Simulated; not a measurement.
# Zn5CdTe6 (zincblende [001] superlattice): a band-gap study from PBEsol to G0W0 at the band limit, part 2 of 2

The study climbs from cheap functionals to G0W0 on Zn5CdTe6 (zincblende [001] superlattice) and then asks what each convergence step is worth.

Density functionals, hybrids, G0W0, plane waves, PAW. Known limits of the many-body steps: not at the basis limit; no spin-orbit coupling.

So far. Step 3 (PBEsol bands): The gap is direct, at Γ.

**4. PBEsol+SOC**

Spin-orbit coupling can split or shift the edges; a non-collinear run measures by how much.

This step: DFT, PBEsol with spin-orbit coupling, plane waves, PAW; PAW set soft_1.

Contents of input.yaml:

```yaml
crystal:
  lattice:
    - [4.3341888923, 0.0, 0.0]
    - [0.0, 4.3351536061, 0.0]
    - [0.0, 0.0, 18.4523581631]
  atoms:
    - { symbol: Cd, position: [0.0, 0.0, 0.0486715629] }
    - { symbol: Te, position: [0.5, 0.0, 0.1433137041] }
    - { symbol: Zn, position: [0.5, 0.5, 0.2239572239] }
    - { symbol: Te, position: [0.0, 0.5, 0.3052203983] }
    - { symbol: Zn, position: [0.0, 0.0, 0.3864153076] }
    - { symbol: Te, position: [0.5, 0.0, 0.4676057987] }
    - { symbol: Zn, position: [0.5, 0.5, 0.5487605101] }
    - { symbol: Te, position: [0.0, 0.5, 0.6299276784] }
    - { symbol: Zn, position: [0.0, 0.0, 0.7110717688] }
    - { symbol: Te, position: [0.5, 0.0, 0.7922500557] }
    - { symbol: Zn, position: [0.5, 0.5, 0.8734602643] }
    - { symbol: Te, position: [0.0, 0.5, 0.9540919865] }
kpoints:
  mp_grid: { grid: [6, 6, 2] }
  band_path:
    path:
      - [0.0, 0.0, 0.0]
      - [0.5, 0.0, 0.0]
      - [0.5, 0.5, 0.0]
      - [0.0, 0.5, 0.0]
      - [0.0, 0.0, 0.5]
      - [0.5, 0.0, 0.5]
      - [0.5, 0.5, 0.5]
      - [0.0, 0.5, 0.5]
    npoints: 1
hamiltonian:
  xc: pbesol
  pseudopotentials: { kind: paw_fr, paw: { folder: soft_1 }, xc_functional: pbe }
scf:
  occupations: { method: fermi_dirac, width: 0.02 }
  n_extra_bands: 16
magnetization:
  noncollinear: true
  spin_orbit: true
output:
  eigenvalues: true
  forces: true
  stress: true
  write_density: true
  write_potential: true
  elf: true
  volumetric_format: npy
```

On the command line:

```
$ dft run input.yaml --threads 2 --pin off --max-ram 73728MiB --backend cuda --events-out ev --progress --plain --runs-dir out --devices 1 --max-vram 13GiB
```

Numbers of over 12 decimals in the logs are rounded to 6 here.

The program printed:

```text
[...]
GPUs: using 1 of 1 available (devices: 1).
[...]
non-collinear run that drives no moment, with spin-orbit: no starting moment large enough to seed its density (crystal.atoms[].spin), no starting occupations that ask for one, no magnetisation constraint and no magnetic field, so the semilocal B_xc is pinned to zero
[...]
k-point 0: bands = [... 172 lower, 7.4099, 7.4099, 7.4409, 7.4409, 8.2359, 8.2359, 9.2454, 9.2454, ... 12 higher]
  k-point 1: bands = [... 172 lower, 7.1891, 7.1891, 7.2063, 7.2063, 9.0115, 9.0115, 9.0544, 9.0544, ... 12 higher]
  k-point 2: bands = [... 172 lower, 6.7781, 6.7981, 7.1874, 7.2143, 9.2262, 9.2873, 9.4882, 9.5113, ... 12 higher]
  k-point 31: bands = [... 172 lower, 5.0052, 5.0052, 5.0213, 5.0213, 9.6110, 9.6110, 9.7637, 9.7637, ... 12 higher]
[key lines of the parts left out:]
SCF converged after 11 iterations
Magnetization: |M| = 0.0000 μB,  M = (+0.0000, +0.0000, +0.0000) μB
Free energy (F): -66021.808246 eV
Fermi energy:    7.840328 eV
P = ⅓ Tr σ = 0.0402 GPa (0.402 kbar)
```

Wall time 27 s (1 × NVIDIA H100 80GB HBM3 (shared by 6 runs) with 2 threads of AMD EPYC 7R13 (Zen 3), shared host); peak memory 2.7 GiB.

Numbers from this step:

```yaml
pressure: 0.04025 GPa
gap: 0.7950 eV
valence_top_at: Γ
conduction_bottom_at: Γ
least_direct_gap: 0.7950 eV
```

The gap stands −0.27 eV against PBEsol.

**5. HSE06**

The screened hybrid is the usual rung above semilocal functionals: a quarter of exact exchange, cut off beyond a few ångström.

This step: DFT, HSE06, plane waves, PAW; PAW set soft_1.

Changes to input.yaml since step 4:

```diff
@@ -19,3 +19,3 @@
 kpoints:
-  mp_grid: { grid: [6, 6, 2] }
+  mp_grid: { grid: [4, 4, 2] }
   band_path:
@@ -32,17 +32,8 @@
 hamiltonian:
-  xc: pbesol
-  pseudopotentials: { kind: paw_fr, paw: { folder: soft_1 }, xc_functional: pbe }
+  xc: hse06
+  pseudopotentials: { kind: paw, paw: { folder: soft_1 } }
 scf:
-  occupations: { method: fermi_dirac, width: 0.02 }
-  n_extra_bands: 16
-magnetization:
-  noncollinear: true
-  spin_orbit: true
+  occupations: { method: fixed }
+  n_extra_bands: 8
 output:
   eigenvalues: true
-  forces: true
-  stress: true
-  write_density: true
-  write_potential: true
-  elf: true
-  volumetric_format: npy
```

The program printed:

```text
[...]
GPUs: using 1 of 1 available (devices: 1).
[...]
davidson cushion auto → on  (no smearing: the cushion is to keep the highest requested band from converging to the state above it; pin scf.eigensolver.cushion to override)
[...]
GPU FFT provider: cuFFT
GPU libraries: cuBLAS 13.8.2, cuFFT 12.4.0, cuSOLVER 12.3.4
Crystal: 12 atoms, lattice volume = 346.708 Å³
Basis set: ecut = 420 eV, 6765 PW (Γ)
[...]
Fermi energy:    6.789390 eV
[...]
--- Band table (eV; the first three rows and the last of 18) ---
  k-point 0: bands = [... 84 lower, 6.0947, 6.7495, 6.7877, 6.7894, 8.9557, 9.7451, 9.7784, 9.9746, ... 4 higher]
  k-point 1: bands = [... 84 lower, 6.4906, 6.4916, 6.6127, 6.6151, 9.5716, 9.6709, 9.7395, 9.7755, ... 4 higher]
  k-point 2: bands = [... 84 lower, 6.1265, 6.1270, 6.1988, 6.5785, 9.8030, 9.9033, 10.1965, 10.3704, ... 4 higher]
  k-point 17: bands = [... 84 lower, 4.3186, 4.3423, 4.3992, 4.4007, 10.1467, 10.2372, 10.2385, 10.2893, ... 4 higher]
[key lines of the parts left out:]
Free energy (F): -66766.543188 eV
```

Elapsed: 2.6 min, on 1 × NVIDIA H100 80GB HBM3 (shared by 6 runs) with 2 threads; peak memory 2.2 GiB; 3.7 min of CPU time.

This step gave:

| Property | Result |
| --- | --- |
| gap | 2.166 eV |
| valence top at | Γ |
| conduction bottom at | Γ |
| least direct gap | 2.166 eV |

The gap stands +1.10 eV against PBEsol.

**6. G0W0, 4×4×2 mesh, 365 empty bands, screening to 60 eV, PAW set soft_1 files**

Now the one-shot GW correction: screening in the RPA, then the self-energy of the levels asked for. This step takes PAW set soft_1 files.

This step: G0W0 on PBEsol, plane waves, PAW; PAW set soft_1.

Changes to input.yaml since step 5:

```diff
@@ -20,20 +20,12 @@
   mp_grid: { grid: [4, 4, 2] }
-  band_path:
-    path:
-      - [0.0, 0.0, 0.0]
-      - [0.5, 0.0, 0.0]
-      - [0.5, 0.5, 0.0]
-      - [0.0, 0.5, 0.0]
-      - [0.0, 0.0, 0.5]
-      - [0.5, 0.0, 0.5]
-      - [0.5, 0.5, 0.5]
-      - [0.0, 0.5, 0.5]
-    npoints: 1
 hamiltonian:
-  xc: hse06
-  pseudopotentials: { kind: paw, paw: { folder: soft_1 } }
+  xc: pbesol
+  pseudopotentials: { kind: paw, paw: { folder: soft_1 }, xc_functional: pbe }
 scf:
   occupations: { method: fixed }
-  n_extra_bands: 8
-output:
-  eigenvalues: true
+gw:
+  n_empty_bands: 365
+  ecut_chi: 60
+  qp_bands: [v4, c4]
+  qp_kpoints: band_edges
+  screening: { model: contour_deformation }
```

The program printed:

```text
GPUs: using 1 of 1 available (devices: 1).
[...]
GPU FFT provider: cuFFT
GPU libraries: cuBLAS 13.8.2, cuFFT 12.4.0, cuSOLVER 12.3.4
Crystal: 12 atoms, lattice volume = 346.708 Å³
Basis set: ecut = 420 eV, 6765 PW (Γ)
Bands: 106, of which v1, the nominal top of the filled ones, is band 88 counted from 1 (87 counted from 0)
Symmetry: 4 space group operations
[...]
k-points: 18 of 32
[...]
0    92      9.4922    -7.3535    -3.5226   -11.2300  0.7835     9.8489     9.8460  root
[...]
17    89      9.6454    -8.7746    -3.5005   -12.7447  0.7799    10.1205    10.1151  root
    17    90      9.7899    -8.5706    -3.5111   -12.5449  0.7785    10.2583    10.2530  root
    17    91      9.8004    -6.6938    -3.4708   -10.4159  0.7880    10.0531    10.0517  root
    17    92      9.8016    -6.6928    -3.4710   -10.4150  0.7880    10.0542    10.0528  root
[key lines of the parts left out:]
SCF converged after 11 iterations
Free energy (F): -66002.827290 eV
Fermi energy:    7.169331 eV
```

Wall time 2.1 min (1 × NVIDIA H100 80GB HBM3 (shared by 6 runs) with 2 threads); peak memory 2.6 GiB; 3.1 min of CPU time.

This step gave:

| Item | Value |
| --- | --- |
| bands summed | 453 |
| RPA ε∞ on this mesh (eigenvalues) | 10.42, 12.71, 12.71 |
| plane waves in the screening matrix | 347 |
| G0W0 gap on the mesh | 2.096 eV |
| k of the valence top | 0, 0, 0 |
| k of the conduction bottom | 0, 0, 0 |
| starting gap on the mesh | 1.064 eV |
| least direct G0W0 gap on the computed points | 2.096 eV |

The gap on the mesh goes from 1.06 eV to 2.10 eV, a correction of +1.03 eV. Between the two edge states, bare exchange in place of the xc potential would open the gap by 6.15 eV, and correlation takes back 5.11 eV.

**7. G0W0, 4×4×2 mesh, 1446 empty bands, screening to 150 eV, PAW set soft_1 files**

Another rung: the empty bands reach about as high as the screening cutoff, so the two stay in balance.

Changes to input.yaml since step 6:

```diff
@@ -26,4 +26,4 @@
 gw:
-  n_empty_bands: 365
-  ecut_chi: 60
+  n_empty_bands: 1446
+  ecut_chi: 150.0
   qp_bands: [v4, c4]
```

The program printed:

```text
GPUs: using 1 of 1 available (devices: 1).
[...]
GPU FFT provider: cuFFT
GPU libraries: cuBLAS 13.8.2, cuFFT 12.4.0, cuSOLVER 12.3.4
Crystal: 12 atoms, lattice volume = 346.708 Å³
Basis set: ecut = 420 eV, 6765 PW (Γ)
Bands: 106, of which v1, the nominal top of the filled ones, is band 88 counted from 1 (87 counted from 0)
Symmetry: 4 space group operations
[...]
k-points: 18 of 32
[...]
GPU buffer pool allocated for 112500 grid points (all kernels)
[...]
SCF iter   1: F=—  HF=-66003.154417 eV  |F-HF|=—  |Δ(HF+E_count)|=         —  Δρ=2.47e-2  dr2=2.03e0  ethr=3.10e-3  ⟨swp⟩=4.9  Hψ=6669  notcnv=0  defer=272
[...]
SCF iter  11: F=-66002.827290 eV  HF=-66002.827290 eV  |F-HF|=1.87e-8  |Δ(HF+E_count)|=   5.11e-8  Δρ=4.01e-6  dr2=3.72e-8  ethr=5.68e-11  ⟨swp⟩=14.8  Hψ=9521  notcnv=0
SCF 1 converged in 11 iterations: F = -66002.827290 eV  dr2 = 3.72e-8
[...]
G₀W₀ screening: q 1/18
[... further progress lines ...]
SCF converged after 11 iterations
Free energy (F): -66002.827290 eV
[...]
Internal energy: -66002.827290 eV  (E = F + TS)
E sigma→0 (E₀):  -66002.827290 eV
Fermi energy:    7.169331 eV
[...]
--- Band table (eV; the first three rows and the last of 18) ---
  k-point 0: bands = [... 84 lower, 6.5009, 7.1133, 7.1678, 7.1693, 8.2336, 9.2488, 9.3095, 9.4922, ... 14 higher]
  k-point 1: bands = [... 84 lower, 6.8824, 6.8834, 6.9944, 6.9966, 8.9919, 9.0401, 9.2291, 9.3011, ... 14 higher]
  k-point 2: bands = [... 84 lower, 6.5155, 6.5360, 6.5822, 6.9677, 9.1934, 9.2808, 9.6598, 9.7330, ... 14 higher]
  k-point 17: bands = [... 84 lower, 4.8258, 4.8505, 4.8889, 4.8903, 9.6454, 9.7899, 9.8004, 9.8016, ... 14 higher]
[...]
0    85      6.5009   -17.7755     1.5708   -15.5695  0.7589     5.8535     5.8657  root
     0    86      7.1133   -18.5355     1.1281   -16.8243  0.7688     6.5224     6.5303  root
     0    87      7.1678   -18.8156     1.3970   -16.8072  0.7657     6.5467     6.5564  root
     0    88      7.1693   -18.8144     1.3968   -16.8062  0.7657     6.5484     6.5580  root
     0    89      8.2336   -10.2293    -3.7889   -14.3667  0.7867     8.5843     8.5821  root
     0    90      9.2488    -8.2136    -3.7089   -12.1130  0.7784     9.4401     9.4394  root
     0    91      9.3095    -7.2990    -3.6978   -11.1317  0.7824     9.4447     9.4443  root
     0    92      9.4922    -7.3535    -3.7344   -11.2300  0.7825     9.6346     9.6342  root
     1    85      6.8824   -18.5731     1.4851   -16.4595  0.7633     6.2431     6.2540  root
     1    86      6.8834   -18.5750     1.4850   -16.4615  0.7634     6.2442     6.2550  root
     1    87      6.9944   -18.3266     1.4136   -16.3031  0.7639     6.3745     6.3845  root
     1    88      6.9966   -18.3244     1.4134   -16.3011  0.7639     6.3768     6.3868  root
     1    89      8.9919   -11.0984    -3.5270   -14.8428  0.7776     9.2104     9.2094  root
     1    90      9.0401   -10.7118    -3.7151   -14.7112  0.7779     9.3259     9.3243  root
     1    91      9.2291    -8.2045    -3.6932   -12.0831  0.7792     9.4152     9.4145  root
     1    92      9.3011    -7.4786    -3.6892   -11.3059  0.7825     9.4396     9.4392  root
     2    85      6.5155   -17.8215     1.3768   -15.8280  0.7630     5.8886     5.8988  root
     2    86      6.5360   -17.8929     1.5708   -15.6834  0.7595     5.8853     5.8973  root
     2    87      6.5822   -17.7727     1.3495   -15.8117  0.7635     5.9608     5.9707  root
     2    88      6.9677   -18.4166     1.4442   -16.3537  0.7636     6.3388     6.3491  root
     2    89      9.1934    -9.1085    -3.8464   -13.2295  0.7800     9.4695     9.4680  root
     2    90      9.2808    -9.1164    -3.8904   -13.2980  0.7793     9.5737     9.5720  root
     2    91      9.6598    -8.5898    -3.9228   -12.7541  0.7759     9.9026     9.9013  root
     2    92      9.7330    -8.9096    -3.9711   -13.1391  0.7745     9.9929     9.9914  root
[...]
17    85      4.8258   -16.0314     2.0035   -13.3634  0.7349     4.1430     4.1613  root
    17    86      4.8505   -16.2496     1.9848   -13.5833  0.7404     4.1514     4.1690  root
    17    87      4.8889   -15.7175     1.8697   -13.1864  0.7417     4.2112     4.2276  root
    17    88      4.8903   -15.7152     1.8690   -13.1849  0.7417     4.2127     4.2291  root
    17    89      9.6454    -8.7746    -3.7792   -12.7447  0.7780     9.8371     9.8364  root
    17    90      9.7899    -8.5706    -3.7639   -12.5449  0.7770    10.0013    10.0003  root
    17    91      9.8004    -6.6938    -3.6531   -10.4159  0.7870     9.8695     9.8694  root
    17    92      9.8016    -6.6928    -3.6532   -10.4150  0.7870     9.8707     9.8706  root
```

Wall time 7.5 min (1 × NVIDIA H100 80GB HBM3 (shared by 6 runs) with 2 threads); peak memory 10 GiB.

Numbers from this step:

* bands summed: 1534
* RPA ε∞ on this mesh (eigenvalues): 10.43, 12.72, 12.72
* plane waves in the screening matrix: 1457
* q-points in the mesh: 32
* G0W0 gap on the mesh: 2.024 eV
* k of the valence top: 0, 0, 0
* k of the conduction bottom: 0, 0, 0
* starting gap on the mesh: 1.064 eV
* Z at the valence top: 0.7657
* Z at the conduction bottom: 0.7867
* least direct G0W0 gap on the computed points: 2.024 eV

Against the run with 4×4×2 mesh, 365 empty bands, screening to 60 eV, PAW set soft_1 files, the gap moves by −0.07 eV.

Limits: finite bands, cutoff and mesh; no spin-orbit coupling. v1 is the top filled band, c1 the lowest empty one. The levels before and after the correction (eV, zero at the valence-band top of each column):

|  | conduction bottom | valence top |
| --- | --- | --- |
| Kohn-Sham | 1.06 | 0.00 |
| G0W0 | 2.02 | 0.00 |

|  | level | occupation | energy (eV) |
| --- | --- | --- | --- |
| Kohn-Sham | Γ v4 | 2 | -0.668 |
| Kohn-Sham | Γ v3 | 2 | -0.056 |
| Kohn-Sham | Γ v2-v1 | 2 | -0.002 |
| Kohn-Sham | Γ c1 | 0 | 1.064 |
| Kohn-Sham | Γ c2 | 0 | 2.079 |
| Kohn-Sham | Γ c3 | 0 | 2.140 |
| Kohn-Sham | Γ c4 | 0 | 2.323 |
| G0W0 | Γ v4 | 2 | -0.692 |
| G0W0 | Γ v3 | 2 | -0.028 |
| G0W0 | Γ v2-v1 | 2 | -0.002 |
| G0W0 | Γ c1 | 0 | 2.024 |
| G0W0 | Γ c2 | 0 | 2.881 |
| G0W0 | Γ c3 | 0 | 2.886 |
| G0W0 | Γ c4 | 0 | 3.076 |

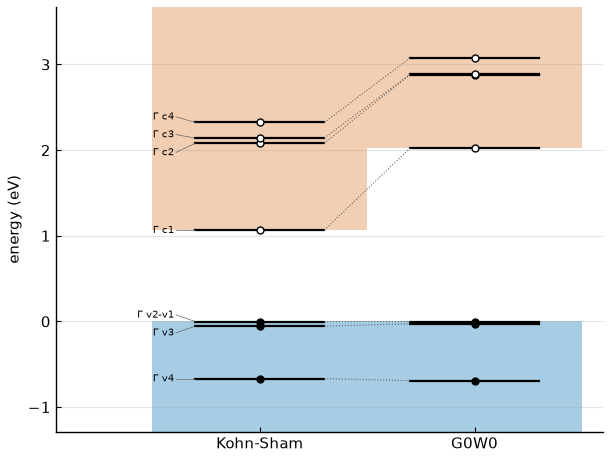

Levels before and after the correction. Shaded: valence and conduction bands. Filled marks are occupied levels, open marks empty ones.

The parts of the quasiparticle energy at the two band edges (eV; QP = start + Σx + Σc − Vxc):

| run | edge | start | Σx | Σc | Vxc | Z | QP |
| --- | --- | --- | --- | --- | --- | --- | --- |
| 453 bands | valence top | 7.17 | -18.81 | 1.75 | -16.81 | 0.77 | 6.91 |
| 453 bands | conduction bottom | 8.23 | -10.23 | -3.36 | -14.37 | 0.79 | 9.01 |
| 1534 bands | valence top | 7.17 | -18.81 | 1.40 | -16.81 | 0.77 | 6.56 |
| 1534 bands | conduction bottom | 8.23 | -10.23 | -3.79 | -14.37 | 0.79 | 8.58 |

**8. The ladder**

Times are wall times on 1 × NVIDIA H100 80GB HBM3 (shared by 6 runs) with 2 threads of AMD EPYC 7R13 (Zen 3), shared host, good to a factor of about two. G0W0 rows are gaps on the mesh, lowered by the amount that the mesh misses the start's edges, a rough step that assumes the same correction there.

| level | gap (eV) | least direct gap (eV) | time |
| --- | --- | --- | --- |
| PBEsol | 1.07 | 1.07 | 26 s |
| PBEsol+SOC | 0.80 | 0.80 | 27 s |
| HSE06 | 2.17 | 2.17 | 2.6 min |
| G0W0@PBEsol (365 empty bands) | 2.10 | - | 2.1 min |
| G0W0@PBEsol (1446 empty bands) | 2.02 | - | 7.5 min |

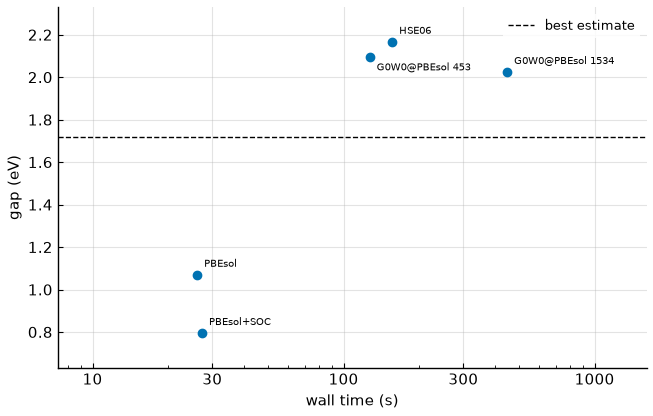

Result against wall time.

**9. Adding up the best estimate**

| term | eV | running total (eV) |
| --- | --- | --- |
| G0W0 on the mesh, top rung | 2.024 | 2.024 |
| to the limit, by a line in one over the bands through the two top rungs | −0.030 | 1.994 |
| spin-orbit change, from PBEsol | −0.274 | 1.720 |

**10. Results**

| Item | Value |
| --- | --- |
| PBEsol gap | 1.07 eV, direct |
| HSE06 | 2.17 eV |
| G0W0, top rung on the mesh | 2.02 eV |
| best estimate, G0W0@PBEsol with spin-orbit change | 1.72 eV |
| GW settings of the top rung | 4×4×2 mesh, 1446 empty bands, screening to 150 eV, PAW set soft_1 files |
| known limits | one-shot GW, static lattice; one k mesh, untested |

The best estimate for G0W0@PBEsol is 1.72 eV, direct on the mesh, against 0.80 eV at the start (both with spin-orbit coupling). The limit rests on the two highest rungs, unchecked by another pair. Among the functionals HSE06 comes nearest: +0.17 eV from the estimate without its spin-orbit term (1.99 eV). All runs took 14 min, 70 % of it in G0W0.

[Paths, hosts, dates, memory and timing lines, banners, echoed tables and standing remarks are left out of the program output.]

[Logs are printed without paths, hosts, clocks, repeated set-up lines and the standing remarks that a program may print on its own settings, such as how far it seeks lower states.]

[Runs of the session that timed out or met a known fault of the program may be left out.]

[Cells called generated may have been cut or substituted from an entry of the Crystallography Open Database or the Materials Project.]

[Hosts, paths, dates, database ids (printed as entryN), source tags and the programs' standing remarks are cut or masked in the printed files.]
